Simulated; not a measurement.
## Atomic calculation for Pr⁺

The Pr⁺ ion in the configuration [Xe] 4f2 5d2 (high spin). Computed at this level: scalar-relativistic Kohn-Sham, SCAN, spin-polarised, spherical densities, finite nucleus (the in-house radial solver).

## Input
```
Z 59
configuration [Xe] 4f2 5d2
relativity scalar-relativistic
functional scan,scan
spin polarised
nucleus finite rms 4.8919 fm
c 137.035999084
```

Energies in input and log are in hartree, lengths in bohr (the nuclear radius in fm).

Launched within a batch (the task file carries these settings):
```bash
python <driver script> task.json out
```

## Output
```
1s      1   1.0000       -1539.39980814
2s      1   1.0000        -248.71620275
2p      1   3.0000        -222.43264745
3s      1   1.0000         -54.31433075
3p      1   3.0000         -45.92526670
3d      1   5.0000         -34.16831504
4s      1   1.0000         -11.25719318
4p      1   3.0000          -8.49509113
4d      1   5.0000          -4.53735342
4f      1   2.0000          -0.38482692
5s      1   1.0000          -1.75160615
5p      1   3.0000          -1.07151644
5d      1   2.0000          -0.28197532
1s      2   1.0000       -1539.39998084
2s      2   1.0000        -248.71404219
2p      2   3.0000        -222.43092440
3s      2   1.0000         -54.28887716
3p      2   3.0000         -45.89896501
3d      2   5.0000         -34.14589086
4s      2   1.0000         -11.18540958
4p      2   3.0000          -8.42152571
4d      2   5.0000          -4.45924580
4f      2   0.0000          -0.29803873
5s      2   1.0000          -1.69848168
5p      2   3.0000          -1.01468903
5d      2   0.0000          -0.19242189
Etot -9238.23968174829
Ekin 9811.465347843712
Encl -22390.32047105166
Eh 3557.183762444768
Exc -216.5683209851103
err 2.9629769981196617e-06
it 16
```

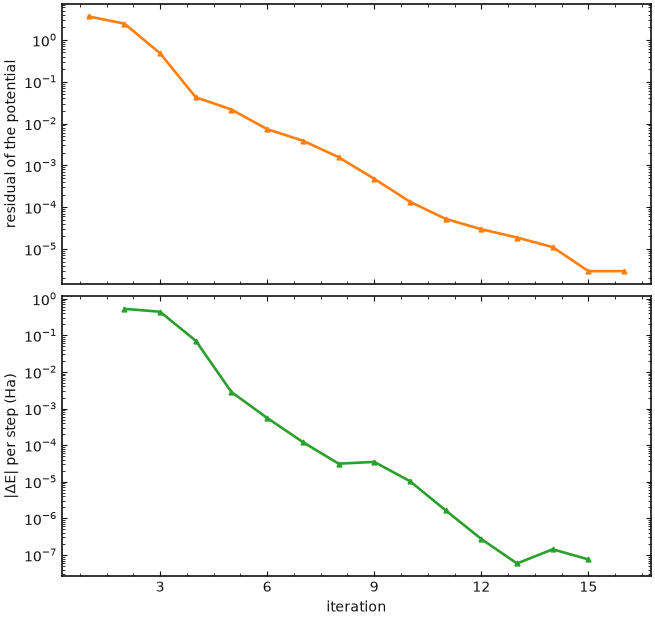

Convergence: residual of the potential and change of the energy from step to step (the smallest changes aren't drawn) against the iteration. The residual falls almost steadily, with no more than small rises or pauses. It goes from 3.6 to 3.0×10⁻⁶ in 16 steps.

## Orbitals

```
orbital  occupation  energy (eV)  ⟨r⟩ (bohr)  outer maximum (bohr)
1s down           1     −41889.2     0.02410                0.0154
  1s up           1     −41889.2     0.02410                0.0154
  2s up           1      −6767.9      0.1030                0.0872
2s down           1      −6767.9      0.1030                0.0872
  2p up           3      −6052.7     0.09055                0.0703
2p down           3      −6052.7     0.09055                0.0703
  3s up           1      −1478.0      0.2719                 0.249
3s down           1      −1477.3      0.2718                 0.249
  3p up           3      −1249.7      0.2702                 0.244
3p down           3      −1249.0      0.2701                 0.244
  3d up           5     −929.767      0.2477                 0.201
3d down           5     −929.157      0.2475                 0.201
  4s up           1     −306.324      0.6214                 0.579
4s down           1     −304.371      0.6214                 0.579
  4p up           3     −231.163      0.6577                 0.604
4p down           3     −229.161      0.6575                 0.604
  4d up           5     −123.468      0.7235                 0.634
4d down           5     −121.342      0.7234                 0.634
  5s up           1      −47.664       1.489                  1.34
5s down           1      −46.218       1.495                  1.35
  5p up           3      −29.157       1.733                  1.52
5p down           3      −27.611       1.726                  1.51
  4f up           2      −10.472       1.057                 0.677
  5d up           2       −7.673       2.752                  2.19
```

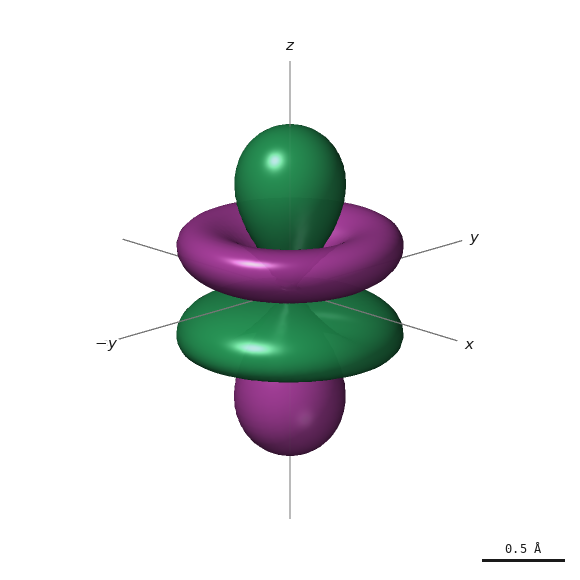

The 4f(z³) orbital of up spin. The radial function comes from the spherical calculation and is multiplied by a real spherical harmonic; the overall sign is chosen so that the largest lobe of P(r) is positive; at the scalar-relativistic level it is the large component. The surface of constant |ψ| that holds about 80 % of the electron is drawn, green where ψ is positive and pink where it is negative. It has the nodal plane xy and two cones about z and no radial node. The maximum of P² lies at 0.677 bohr, ⟨r⟩ = 1.06 bohr, 90 % of the charge lies within 1.83 bohr, and the eigenvalue is −10.5 eV, with 2 electrons in the shell for this spin.

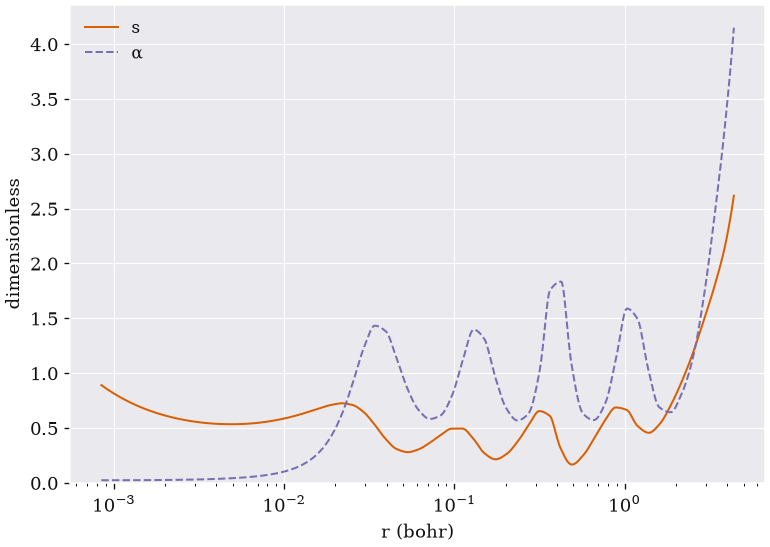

The reduced density gradient s and the kinetic indicator α = (τ − τW)/τunif, the ingredients of GGAs and meta-GGAs. s starts near 0.89 at the inner end, has maxima between the shells at r = 0.022 bohr (0.73), 0.11 bohr (0.49), 0.32 bohr (0.65) and 0.88 bohr (0.69), and grows in the tail, to 2.6 at 4.4 bohr. α peaks at r = 0.034 bohr (1.4), 0.13 bohr (1.4), 0.42 bohr (1.8) and 1.0 bohr (1.6), where shells overlap, and is small where one s orbital dominates. In the tail α rises again, to 4.1 at the end, as it does where the highest occupied level has l > 0.

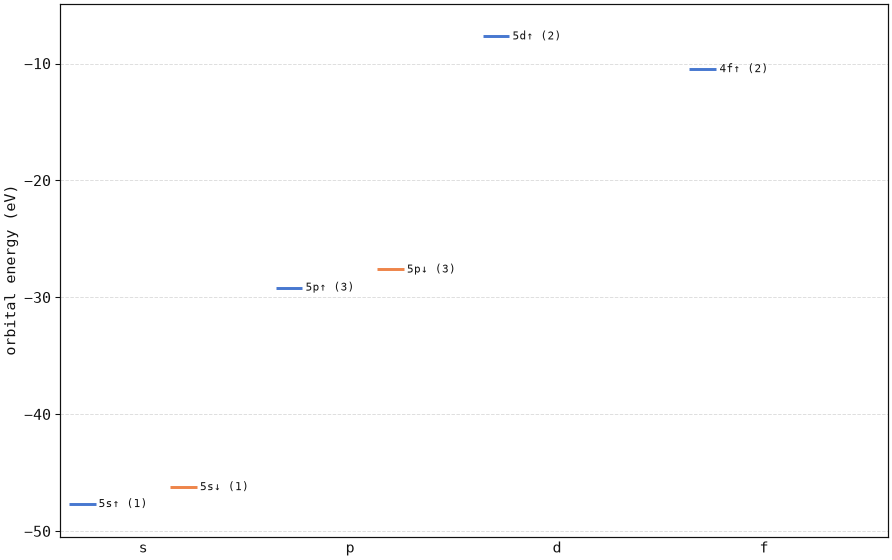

The outer levels are drawn by angular momentum (occupations in brackets, up spins at the left of each column and down spins at the right). The highest occupied level is 5d up at −7.67 eV. The highest 4 occupied levels, from the top down, are 5d up (−7.67 eV), 4f up (−10.5 eV), 5p down (−27.6 eV), 5p up (−29.2 eV). The largest exchange splitting (down less up) among the shells drawn in both spins is that of 5p, 1.55 eV.

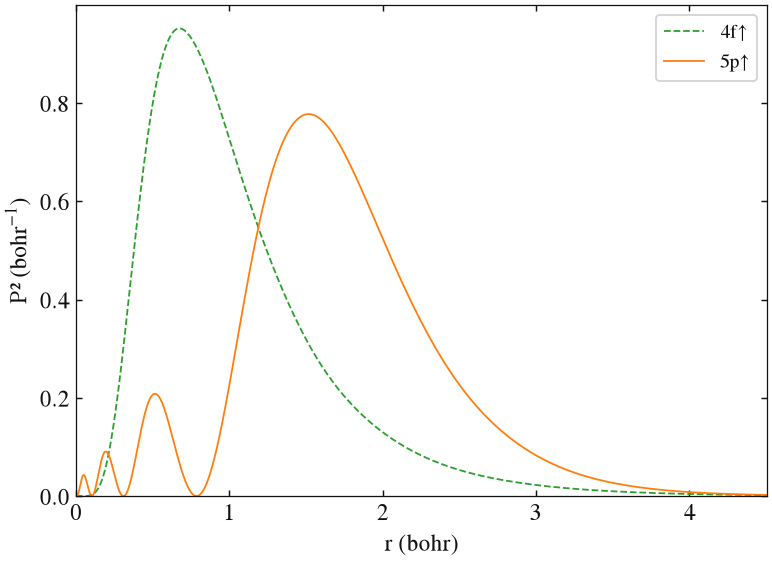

The radial probability densities P² of 5p up and 4f up. 4f up: outer maximum at 0.677 bohr, ⟨r⟩ = 1.06 bohr, 0 nodes, eigenvalue −10.5 eV; 5p up: outer maximum at 1.52 bohr, ⟨r⟩ = 1.73 bohr, 3 nodes, eigenvalue −29.2 eV.

## Summary

```tsv
quantity	value
outcome	converged
total energy	−9238.2397 hartree
kinetic energy	9811.4653 hartree
electron–nucleus energy	−22390.3205 hartree
Hartree energy	3557.1838 hartree
exchange–correlation energy	−216.568321 hartree
radius at density 0.001 e/bohr³	4.31 bohr
SCF iterations	16
hardware	1 thread of Arm Neoverse N1, 69 GiB of memory available, shared host
```

Cost: the run behind this took 0.37 s of wall time on one thread of Arm Neoverse N1. The machine was shared with other jobs, which can slow a run.
